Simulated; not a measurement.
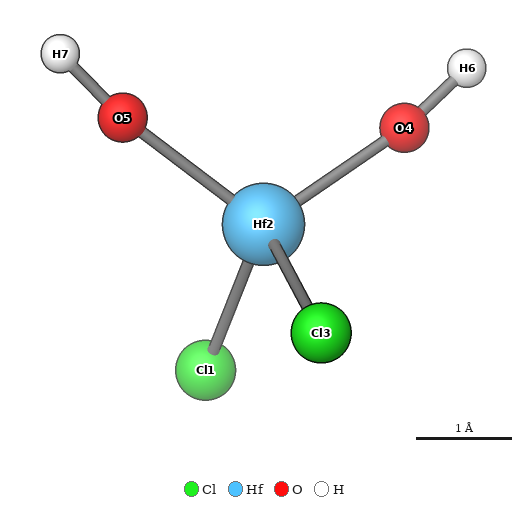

**Figure 1.** The structure as given in the input (ball-and-stick view, seen at a tilt; atoms are numbered from 1 in the order of the input). Sticks mark near contacts.

## Run report: HfH$_{2}$Cl$_{2}$O$_{2}$ (charge +1), geometry relaxation

- system: HfH$_{2}$Cl$_{2}$O$_{2}$, charge +1, multiplicity 2
- method: r2SCAN/def2-SVP, UKS, core potentials def2-SVP

The geometry comes from this level: PBE0-D4/def2-TZVP. Figures and captions count atoms from 1; the log counts them from 0 in places.

Input:
```yaml
crystal:
  periodic: [false, false, false]
  atoms:
    - {symbol: Cl, position_ang: [-1.456370, -2.174970, 0.002810]}
    - {symbol: Hf, position_ang: [0.098690, -0.403750, -0.023700]}
    - {symbol: Cl, position_ang: [2.292700, -1.246870, -0.201240]}
    - {symbol: O, position_ang: [-0.257230, 0.704790, -1.520890]}
    - {symbol: O, position_ang: [-0.055410, 0.574120, 1.593960]}
    - {symbol: H, position_ang: [-0.457210, 1.368980, -2.172410]}
    - {symbol: H, position_ang: [-0.165190, 1.177700, 2.321450]}
basis:
  gaussian: {orbitals: def2-SVP}
total_charge: 1
relax: {}
hamiltonian: {xc: {name: r2SCAN}}
magnetization: {spin_polarized: true, initial_magnetization: 1}
```

Launched with:
```bash
dft run molecule.yaml --threads 1 --pin off --max-ram 3480MiB --events-out events.jsonl --progress --plain --runs-dir runs
```

Output:
```
The last accepted step is kept in runs//last_step.txt (removed where the run ends without a failure and the disk answers)
Functional definition: r2SCAN
  name "r2SCAN"
  parameter k0 = 0.174
  parameter k1 = 0.065
  parameter a1 = 4.9479
  exchange = r2scan_x(k0 = k0, k1 = k1, a1 = a1)
  correlation = r2scan_c
1106 factors; their error is unknown
mean field evaluation 1: about -30442.7806 eV, gradient 7.3e1 eV
mean field evaluation 2: about -30189.2034 eV, gradient 2.1e2 eV
mean field evaluation 4: about -30461.4424 eV, gradient 1.4e1 eV
mean field evaluation 8: about -30462.0616 eV, gradient 8.3e0 eV
mean field evaluation 16: about -30462.3833 eV, gradient 2.1e-1 eV
mean field evaluation 32: about -30462.3835 eV, gradient 6.0e-4 eV
mean field evaluation 64: about -30462.3552 eV, gradient 1.8e-1 eV
mean field evaluation 96: about -30462.3927 eV, gradient 3.8e-2 eV
mean field evaluation 128: about -30462.2346 eV, gradient 4.2e0 eV
mean field evaluation 160: about -30462.3602 eV, gradient 1.2e-1 eV
mean field evaluation 192: about -30462.3406 eV, gradient 4.3e-2 eV
mean field -30462.39269635 eV, -1119.4722834394 hartree, gradient 2.6e-6 eV, S^2 0.755029; 20 other end points of the search recorded, 0 dependent functions left out
the calculation of the forces begins
reference -30462.39273596 eV, -1119.4722848951 hartree; 32, 31 occupied and 74, 75 virtual orbitals, 1106 factors
relax step   1: F+E_penalty+E_count = -30462.39269635 eV  Δ(F+E_penalty+E_count) = +0.000e0 eV  max|allowed force component| = 7.252e-1 eV/Å  Δτ_max = 0.0000 Å  (771 SCF iters, accepted)
these checks for a lower state are left out or cut short: starts, cluster_reference, orbital_swaps, neighbouring_geometries, increment
1106 factors; their error is unknown
mean field evaluation 224: about -30462.4285 eV, gradient 2.7e-2 eV
mean field -30462.45666183 eV, -1119.4746341276 hartree, gradient 1.3e-6 eV, S^2 0.754707; 1 other end points of the search recorded, 0 dependent functions left out
the calculation of the forces begins
reference -30462.45670150 eV, -1119.4746355854 hartree; 32, 31 occupied and 74, 75 virtual orbitals, 1106 factors
relax step   2: F+E_penalty+E_count = -30462.45666183 eV  Δ(F+E_penalty+E_count) = -6.397e-2 eV  max|allowed force component| = 3.761e-1 eV/Å  Δτ_max = 0.0886 Å  (277 SCF iters, accepted)
these checks for a lower state are left out or cut short: starts, cluster_reference, orbital_swaps, neighbouring_geometries, increment
1106 factors; their error is unknown
mean field evaluation 256: about -30462.4626 eV, gradient 2.4e-5 eV
mean field -30462.46264705 eV, -1119.4748540802 hartree, gradient 8.0e-6 eV, S^2 0.754643; 1 other end points of the search recorded, 0 dependent functions left out
the calculation of the forces begins
reference -30462.46268668 eV, -1119.4748555368 hartree; 32, 31 occupied and 74, 75 virtual orbitals, 1106 factors
relax step   3: F+E_penalty+E_count = -30462.46264705 eV  Δ(F+E_penalty+E_count) = -5.985e-3 eV  max|allowed force component| = 8.014e-2 eV/Å  Δτ_max = 0.0311 Å  (130 SCF iters, accepted)
these checks for a lower state are left out or cut short: starts, cluster_reference, orbital_swaps, neighbouring_geometries, increment
1106 factors; their error is unknown
mean field evaluation 288: about -30462.4221 eV, gradient 5.3e-4 eV
mean field -30462.46306564 eV, -1119.4748694632 hartree, gradient 6.6e-6 eV, S^2 0.754594; 1 other end points of the search recorded, 0 dependent functions left out
the calculation of the forces begins
reference -30462.46310529 eV, -1119.4748709203 hartree; 32, 31 occupied and 74, 75 virtual orbitals, 1106 factors
relax step   4: F+E_penalty+E_count = -30462.46306564 eV  Δ(F+E_penalty+E_count) = -4.186e-4 eV  max|allowed force component| = 2.127e-2 eV/Å  Δτ_max = 0.0154 Å  (137 SCF iters, accepted)
these checks for a lower state are left out or cut short: starts, cluster_reference, orbital_swaps, neighbouring_geometries, increment
1106 factors; their error is unknown
mean field -30462.46311457 eV, -1119.4748712614 hartree, gradient 8.3e-6 eV, S^2 0.754592; 1 other end points of the search recorded, 0 dependent functions left out
the calculation of the forces begins
reference -30462.46315423 eV, -1119.4748727187 hartree; 32, 31 occupied and 74, 75 virtual orbitals, 1106 factors
relax step   5: F+E_penalty+E_count = -30462.46311457 eV  Δ(F+E_penalty+E_count) = -4.893e-5 eV  max|allowed force component| = 2.582e-2 eV/Å  Δτ_max = 0.0082 Å  (136 SCF iters, accepted)
these checks for a lower state are left out or cut short: starts, cluster_reference, orbital_swaps, neighbouring_geometries, increment
1106 factors; their error is unknown
mean field evaluation 320: about -30462.4631 eV, gradient 4.5e-5 eV
mean field -30462.46314501 eV, -1119.4748723800 hartree, gradient 6.8e-6 eV, S^2 0.754565; 1 other end points of the search recorded, 0 dependent functions left out
the calculation of the forces begins
reference -30462.46318467 eV, -1119.4748738375 hartree; 32, 31 occupied and 74, 75 virtual orbitals, 1106 factors
relax step   6: F+E_penalty+E_count = -30462.46314501 eV  Δ(F+E_penalty+E_count) = -3.044e-5 eV  max|allowed force component| = 2.234e-3 eV/Å  Δτ_max = 0.0016 Å  (145 SCF iters, accepted)
1106 factors; their error is unknown
mean field evaluation 352: about -30462.4218 eV, gradient 2.2e-2 eV
mean field evaluation 384: about -30462.4219 eV, gradient 5.7e-6 eV
mean field evaluation 416: about -30462.3929 eV, gradient 8.9e-2 eV
mean field evaluation 448: about -30462.3301 eV, gradient 2.4e0 eV
```

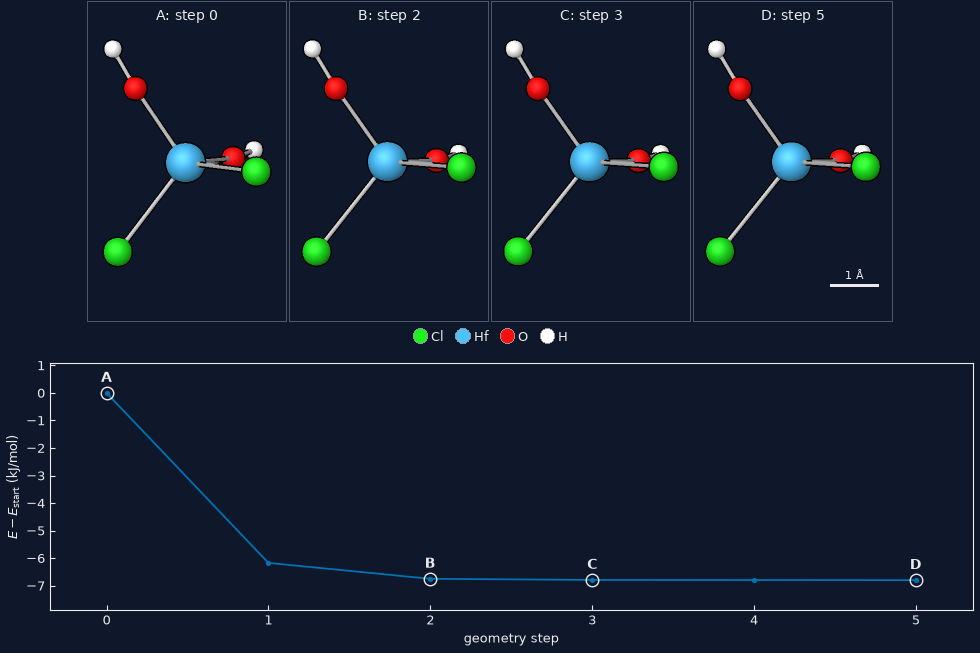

**Figure 2.** Frames of the relaxation (ball-and-stick view, seen at a tilt) above the curves, on which the letters mark them (the first geometry is step 0 here and step 1 in the log).

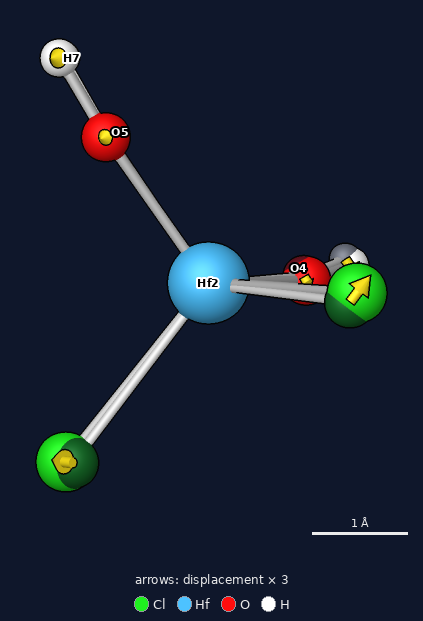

**Figure 3.** Start (faint) and end (solid) with the displacements as yellow arrows, magnified 3 times (ball-and-stick view, seen at a tilt). The two geometries are laid on each other by the best rigid fit. The energy falls by 6.80 kJ/mol in 5 geometry steps. Largest force component: 0.73 eV/Å at the start, 0.0022 eV/Å at the end. The largest moves after the best rigid fit, 0.13 Å, are those of Cl1 and Cl3. Largest moves by element: Cl 0.13 Å, H 0.09 Å, O 0.06 Å, Hf 0.02 Å. Among the contacts that change: Cl1–Hf2 2.357 → 2.414 Å, O4–H6 0.952 → 0.969 Å. Among the angles that change: Cl1–Hf2–Cl3 110.3° → 115.0°, O4–Hf2–O5 110.9° → 115.2°, Cl1–Hf2–O4 108.9° → 106.7°. (Atoms are counted from 1 in the order of the input.)

```
mean field -30462.46314501 eV, -1119.4748723800 hartree, gradient 6.8e-6 eV, S^2 0.754565; 12 other end points of the search recorded, 0 dependent functions left out
the calculation of the forces begins
reference -30462.46318467 eV, -1119.4748738375 hartree; 32, 31 occupied and 74, 75 virtual orbitals, 1106 factors
Total energy: -30462.46318467 eV, -1119.4748738375 hartree
Atom 0 at    -1.573263    -2.129200     0.011790 Å, force    -0.001155    -0.001225    -0.000019 eV/Å
Atom 1 at     0.093527    -0.382647    -0.022040 Å, force    -0.000412     0.001764     0.000382 eV/Å
Atom 2 at     2.375084    -1.151729    -0.203133 Å, force     0.001583    -0.000547    -0.000162 eV/Å
Atom 3 at    -0.251165     0.670721    -1.563788 Å, force    -0.000523     0.002234     0.000598 eV/Å
Atom 4 at    -0.043824     0.536201     1.633723 Å, force    -0.000394     0.001580    -0.000013 eV/Å
Atom 5 at    -0.450760     1.326534    -2.247987 Å, force     0.000596    -0.002115     0.001352 eV/Å
Atom 6 at    -0.149620     1.130121     2.391414 Å, force     0.000306    -0.001692    -0.002138 eV/Å
Dipole moment:    -0.143148     0.585763     0.034289 e Å
```

Trajectory as extended XYZ (Å, eV, eV/Å), 6 frames, from step=1 to step=6:
```
7
Properties=species:S:1:pos:R:3:forces:R:3 step=1 energy=-30462.39270
Cl   -1.4564   -2.1750    0.0028   -0.5164  -0.4962   0.0125
Hf    0.0987   -0.4037   -0.0237   -0.1244   0.5086   0.0312
Cl    2.2927   -1.2469   -0.2012    0.6863  -0.1986  -0.0530
O    -0.2572    0.7048   -1.5209    0.1471  -0.5264   0.3079
O    -0.0554    0.5741    1.5940    0.1032  -0.4978  -0.3696
H    -0.4572    1.3690   -2.1724   -0.1928   0.6350  -0.6542
H    -0.1652    1.1777    2.3215   -0.1030   0.5753   0.7252
7
Properties=species:S:1:pos:R:3:forces:R:3 step=2 energy=-30462.45666
Cl   -1.5443   -2.1659    0.0088    0.0760   0.1148  -0.0003
Hf    0.0927   -0.3792   -0.0222   -0.0526   0.2152   0.0134
Cl    2.3664   -1.1978   -0.2040   -0.1203   0.0662   0.0104
O    -0.2564    0.6924   -1.5624    0.0962  -0.3137   0.3411
O    -0.0493    0.5582    1.6340    0.0503  -0.2855  -0.3761
H    -0.4552    1.3448   -2.2458   -0.0317   0.1056  -0.1033
H    -0.1539    1.1475    2.3916   -0.0179   0.0973   0.1148
7
Properties=species:S:1:pos:R:3:forces:R:3 step=3 energy=-30462.46265
Cl   -1.5576   -2.1379    0.0107   -0.0053   0.0075   0.0005
Hf    0.0922   -0.3772   -0.0219   -0.0196   0.0801   0.0054
Cl    2.3653   -1.1668   -0.2028    0.0012   0.0091   0.0002
O    -0.2532    0.6784   -1.5658    0.0171  -0.0560   0.0605
O    -0.0457    0.5441    1.6360    0.0095  -0.0526  -0.0665
H    -0.4517    1.3286   -2.2555   -0.0013   0.0054  -0.0004
H    -0.1493    1.1308    2.3994   -0.0016   0.0065   0.0002
7
Properties=species:S:1:pos:R:3:forces:R:3 step=4 energy=-30462.46307
Cl   -1.5695   -2.1281    0.0117   -0.0059  -0.0041   0.0001
Hf    0.0925   -0.3786   -0.0219   -0.0052   0.0213   0.0018
Cl    2.3713   -1.1525   -0.2028    0.0071  -0.0009  -0.0006
O    -0.2518    0.6729   -1.5660    0.0021  -0.0070   0.0071
O    -0.0443    0.5386    1.6358    0.0016  -0.0081  -0.0076
H    -0.4503    1.3227   -2.2563    0.0008  -0.0014   0.0072
H    -0.1479    1.1251    2.3995   -0.0005   0.0001  -0.0081
7
Properties=species:S:1:pos:R:3:forces:R:3 step=5 energy=-30462.46311
Cl   -1.5717   -2.1288    0.0118   -0.0066  -0.0066   0.0001
Hf    0.0934   -0.3823   -0.0221   -0.0063   0.0258   0.0020
Cl    2.3736   -1.1521   -0.2029    0.0089  -0.0027  -0.0008
O    -0.2513    0.6709   -1.5650    0.0037  -0.0106   0.0181
O    -0.0438    0.5363    1.6347    0.0016  -0.0109  -0.0200
H    -0.4508    1.3264   -2.2494   -0.0007   0.0020  -0.0033
H    -0.1494    1.1296    2.3928   -0.0005   0.0030   0.0038
7
Properties=species:S:1:pos:R:3:forces:R:3 step=6 energy=-30462.46315
Cl   -1.5733   -2.1292    0.0118   -0.0012  -0.0012   0.0000
Hf    0.0935   -0.3826   -0.0220   -0.0004   0.0018   0.0004
Cl    2.3751   -1.1517   -0.2031    0.0016  -0.0005  -0.0002
O    -0.2512    0.6707   -1.5638   -0.0005   0.0022   0.0006
O    -0.0438    0.5362    1.6337   -0.0004   0.0016   0.0000
H    -0.4508    1.3265   -2.2480    0.0006  -0.0021   0.0014
H    -0.1496    1.1301    2.3914    0.0003  -0.0017  -0.0021
```

Key numbers:

| quantity | value |
| --- | --- |
| outcome | converged |
| total energy | −1119.474874 hartree |
| basis functions | 106 |
| largest force | 0.003 eV/Å |
| ⟨S²⟩ | 0.755 |
| SCF solution under orbital rotations | stable |
| hardware | 1 thread of Intel Xeon @ 2.50GHz (Skylake/Cascade Lake), 64 GiB of memory available, shared host |
| wall time | 18 min |
| peak memory | 0.37 GiB |
